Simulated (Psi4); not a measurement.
Run report: P2H4, geometry relaxation (part 1 of 2)

System: P2H4, SMILES PP.
Method: B3LYP/6-311G**, RKS (Psi4 1.11).

The geometry comes from this level: PBE0-D4/def2-TZVP.

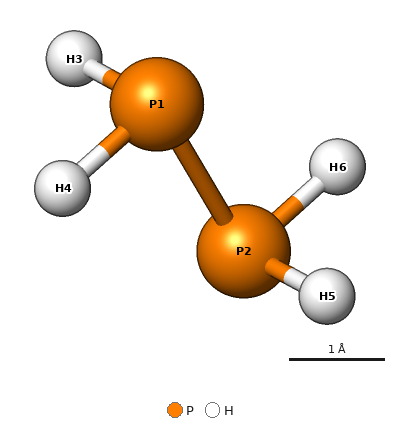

**Figure 1.** The input geometry (ball-and-stick view, seen at a tilt; atoms are numbered from 1 in the order of the input). Bond lengths as drawn: H–P 1.42 Å and P–P 2.23 Å.

The input (run_ase.py)
```python
import numpy as np
from ase.calculators.psi4 import Psi4
from ase import Atoms
from ase.optimize import LBFGS

atoms = Atoms(['P', 'P', 'H', 'H', 'H', 'H'], positions=[
    [0.365100, -1.048800, -0.082300],
    [-0.365200, 1.049100, 0.078100],
    [-0.497000, -1.521600, 0.945000],
    [-0.572100, -1.392900, -1.094900],
    [0.502800, 1.524600, -0.942900],
    [0.566400, 1.389600, 1.097000],
])
calc = Psi4(atoms=atoms, method='b3lyp', basis='6-311G**', memory='1600MB', num_threads=1, charge=0, multiplicity=1, label='psi4-calc', reference='rks')
atoms.calc = calc

opt = LBFGS(atoms)
done = opt.run(fmax=0.02, steps=40)
print('converged:', done)
for s, p in zip(atoms.symbols, atoms.positions):
    print(f'{s:2s} {p[0]:12.6f} {p[1]:12.6f} {p[2]:12.6f}')
```

Command:
```bash
python run_ase.py
```

The program's output
```
gradient() will perform analytic gradient computation.

   => Loading Basis Set <=

    Name: 6-311G**
    Role: ORBITAL
    Keyword: BASIS

         ---------------------------------------------------------
                                   SCF
                              RKS Reference
                        1 Threads,   1525 MiB Core
         ---------------------------------------------------------

  ==> Geometry <==

    Molecular point group: c1
    Full point group: C1

    Geometry (in Angstrom), charge = 0, multiplicity = 1:

       Center              X                  Y                   Z               Mass
    ------------   -----------------  -----------------  -----------------  -----------------
         P            0.359458410150    -1.074881081842    -0.081876642459    30.973761998420
         P           -0.359471481334     1.074904926815     0.081504392639    30.973761998420
         H           -0.500016634854    -1.545726589684     0.951694536002     1.007825032230
         H           -0.575467193953    -1.416029271977    -1.100796803113     1.007825032230
         H            0.505890106154     1.548312972183    -0.945978232494     1.007825032230
         H            0.569995442934     1.412710055410     1.106520955008     1.007825032230

  Running in c1 symmetry.

  Rotational constants: A =      2.14761  B =      0.18726  C =      0.18585 [cm^-1]
  Rotational constants: A =  64383.85502  B =   5614.03676  C =   5571.49959 [MHz]
  Nuclear repulsion =   87.293697618047048

  Charge       = 0
  Multiplicity = 1
  Electrons    = 34
  Nalpha       = 17
  Nbeta        = 17

  ==> Algorithm <==

  SCF Algorithm Type is DF.
  DIIS enabled.
  MOM disabled.
  Fractional occupation disabled.
  Guess Type is SAD.
  Energy threshold   = 1.00e-08
  Density threshold  = 1.00e-08
  Integral threshold = 1.00e-12

  ==> Primary Basis <==

  Basis Set: 6-311G**
    Blend: 6-311G**
    Number of shells: 40
    Number of basis functions: 76
    Number of Cartesian functions: 78
    Spherical Harmonics?: true
    Max angular momentum: 2

  ==> DFT Potential <==

   => LibXC <=

    Version 7.1.2

   => Composite Functional: B3LYP <=

    B3LYP Hyb-GGA Exchange-Correlation Functional

    Deriv               =              1
    GGA                 =           TRUE
    Meta                =          FALSE

    Exchange Hybrid     =           TRUE
    MP2 Hybrid          =          FALSE

   => Exchange Functionals <=

    0.0800   Slater exchange
    0.7200         Becke 88

   => Exact (HF) Exchange <=

    0.2000               HF

   => Correlation Functionals <=

    0.1900   Vosko, Wilk & Nusair (VWN5_RPA)
    0.8100   Lee, Yang & Parr

   => LibXC Density Thresholds  <==

    XC_HYB_GGA_XC_B3LYP:  1.00E-15

   => Molecular Quadrature <=

    Radial Scheme          =       TREUTLER
    Pruning Scheme         =           NONE
    Nuclear Scheme         =       TREUTLER

    Blocking Scheme        =         OCTREE
    BS radius alpha        =              1
    Pruning alpha          =              1
    Radial Points          =             75
    Spherical Points       =            302
    Total Points           =         130721
    Total Blocks           =           1035
    Max Points             =            256
    Max Functions          =             75
    Weights Tolerance      =       1.00E-15

   => Loading Basis Set <=

    Name: (6-311G** AUX)
    Role: JKFIT
    Keyword: DF_BASIS_SCF

  ==> Integral Setup <==

  DFHelper Memory: AOs need 0.017 GiB; user supplied 0.902 GiB.
  SCF_SUBTYPE=INCORE selected. In-core MEM_DF algorithm will be used.
  Using in-core AOs.

  ==> MemDFJK: Density-Fitted J/K Matrices <==

    J tasked:                   Yes
    K tasked:                   Yes
    wK tasked:                   No
    Memory [MiB]:               923
    Algorithm:                 Core
    Schwarz Cutoff:           1E-12
    Mask sparsity (%):       2.5623
    Fitting Condition:        1E-10

   => Auxiliary Basis Set <=

  Basis Set: (6-311G** AUX)
    Blend: CC-PVTZ-JKFIT
    Number of shells: 114
    Number of basis functions: 362
    Number of Cartesian functions: 430
    Spherical Harmonics?: true
    Max angular momentum: 4

  Cached 100.0% of DFT collocation blocks in 0.216 [GiB].

  Minimum eigenvalue in the overlap matrix is 1.2204157241E-02.
  Reciprocal condition number of the overlap matrix is 2.4473525098E-03.
    Using symmetric orthogonalization.

  ==> Pre-Iterations <==

  SCF Guess: Superposition of Atomic Densities via on-the-fly atomic UHF (no occupation information).

   -------------------------
    Irrep   Nso     Nmo
   -------------------------
     A         76      76
   -------------------------
    Total      76      76
   -------------------------

  ==> Iterations <==

                           Total Energy        Delta E     RMS |[F,P]|

   @DF-RKS iter SAD:  -684.77155025366403   -6.84772e+02   0.00000e+00
   @DF-RKS iter   1:  -685.06257522373778   -2.91025e-01   7.46034e-03 DIIS/ADIIS
   @DF-RKS iter   2:  -685.08588212442316   -2.33069e-02   5.63423e-03 DIIS/ADIIS
   @DF-RKS iter   3:  -685.15123686463846   -6.53547e-02   5.91174e-04 DIIS/ADIIS
   @DF-RKS iter   4:  -685.15266505161367   -1.42819e-03   7.04389e-05 DIIS
   @DF-RKS iter   5:  -685.15268364044516   -1.85888e-05   1.21924e-05 DIIS
   @DF-RKS iter   6:  -685.15268420710186   -5.66657e-07   8.78549e-07 DIIS
   @DF-RKS iter   7:  -685.15268421002838   -2.92653e-09   2.71970e-07 DIIS
   @DF-RKS iter   8:  -685.15268421029066   -2.62276e-10   2.83674e-08 DIIS
   @DF-RKS iter   9:  -685.15268421029270   -2.04636e-12   1.30392e-08 DIIS
   @DF-RKS iter  10:  -685.15268421029384   -1.13687e-12   1.05128e-09 DIIS
  Energy and wave function converged.

  ==> Post-Iterations <==

   Electrons on quadrature grid:
      Ntotal   =   34.0000123497 ; deviation = 1.235e-05

    Orbital Energies [Eh]
    ---------------------

    Doubly Occupied:

       1A    -77.060074     2A    -77.060073     3A     -6.557259
       4A     -6.557237     5A     -4.718487     6A     -4.718274
       7A     -4.718033     8A     -4.718012     9A     -4.714178
      10A     -4.714149    11A     -0.689646    12A     -0.597124
      13A     -0.418387    14A     -0.375872    15A     -0.350229
      16A     -0.329537    17A     -0.248491

    Virtual:

      18A     -0.027698    19A      0.002322    20A      0.007173
      21A      0.022506    22A      0.064208    23A      0.122126
      24A      0.134961    25A      0.149040    26A      0.164812
      27A      0.181370    28A      0.211413    29A      0.335736
      30A      0.337450    31A      0.347025    32A      0.395008
      33A      0.539568    34A      0.546073    35A      0.565489
      36A      0.588335    37A      0.596024    38A      0.692363
      39A      0.699008    40A      0.720353    41A      0.737931
      42A      0.858620    43A      0.890850    44A      0.962521
      45A      1.301325    46A      1.305833    47A      1.360120
      48A      1.390265    49A      1.391499    50A      1.393498
      51A      1.413652    52A      1.466471    53A      1.477063
      54A      1.599456    55A      1.630412    56A      1.636824
      57A      1.712513    58A      1.856610    59A      1.943014
      60A      1.990919    61A      2.075996    62A      2.091585
      63A      2.494110    64A      2.537088    65A      2.559419
      66A      2.572244    67A      6.886699    68A      6.925944
      69A     13.784796    70A     13.788577    71A     13.845563
      72A     13.852045    73A     13.871098    74A     13.881230
      75A    163.020543    76A    163.066577

    Final Occupation by Irrep:
              A
    DOCC [    17 ]
    NA   [    17 ]
    NB   [    17 ]

  @DF-RKS Final Energy:  -685.15268421029384

   => Energetics <=

    Nuclear Repulsion Energy =             87.2936976180470481
    One-Electron Energy =               -1120.2716954438096764
    Two-Electron Energy =                 386.4952630074719195
    DFT Exchange-Correlation Energy =     -38.6699493920031045
    Empirical Dispersion Energy =           0.0000000000000000
    VV10 Nonlocal Energy =                  0.0000000000000000
    Total Energy =                       -685.1526842102938417

Computation Completed

Properties will be evaluated at   0.000000,   0.000000,   0.000000 [a0]

Properties computed using the SCF density matrix

 Multipole Moments:

 ------------------------------------------------------------------------------------
     Multipole            Electronic (a.u.)      Nuclear  (a.u.)        Total (a.u.)
 ------------------------------------------------------------------------------------

 L = 1.  Multiply by 2.5417464519 to convert [e a0] to [Debye]
 Dipole X            :         -0.0003447            0.0003886            0.0000439
 Dipole Y            :          0.0006137           -0.0007089           -0.0000952
 Dipole Z            :         -0.0096413            0.0110676            0.0014263
 Magnitude           :                                                    0.0014302

 ------------------------------------------------------------------------------------

	total time  =          2 seconds =       0.03 minutes

         ------------------------------------------------------------
                                   SCF GRAD
         ------------------------------------------------------------

  ==> Geometry <==

    Molecular point group: c1
    Full point group: C1

    Geometry (in Angstrom), charge = 0, multiplicity = 1:

       Center              X                  Y                   Z               Mass
    ------------   -----------------  -----------------  -----------------  -----------------
         P            0.359458410150    -1.074881081842    -0.081876642459    30.973761998420
         P           -0.359471481334     1.074904926815     0.081504392639    30.973761998420
         H           -0.500016634854    -1.545726589684     0.951694536002     1.007825032230
         H           -0.575467193953    -1.416029271977    -1.100796803113     1.007825032230
         H            0.505890106154     1.548312972183    -0.945978232494     1.007825032230
         H            0.569995442934     1.412710055410     1.106520955008     1.007825032230

  Nuclear repulsion =   87.293697618047048

  ==> Basis Set <==

  Basis Set: 6-311G**
    Blend: 6-311G**
    Number of shells: 40
    Number of basis functions: 76
    Number of Cartesian functions: 78
    Spherical Harmonics?: true
    Max angular momentum: 2

  ==> DFJKGrad: Density-Fitted SCF Gradients <==
```

The Psi4 run behind this (6 atoms in its input) took 37 s (wall time) on one thread of Intel Xeon 6975P-C (Granite Rapids). The host was shared with other jobs, which can slow a run.
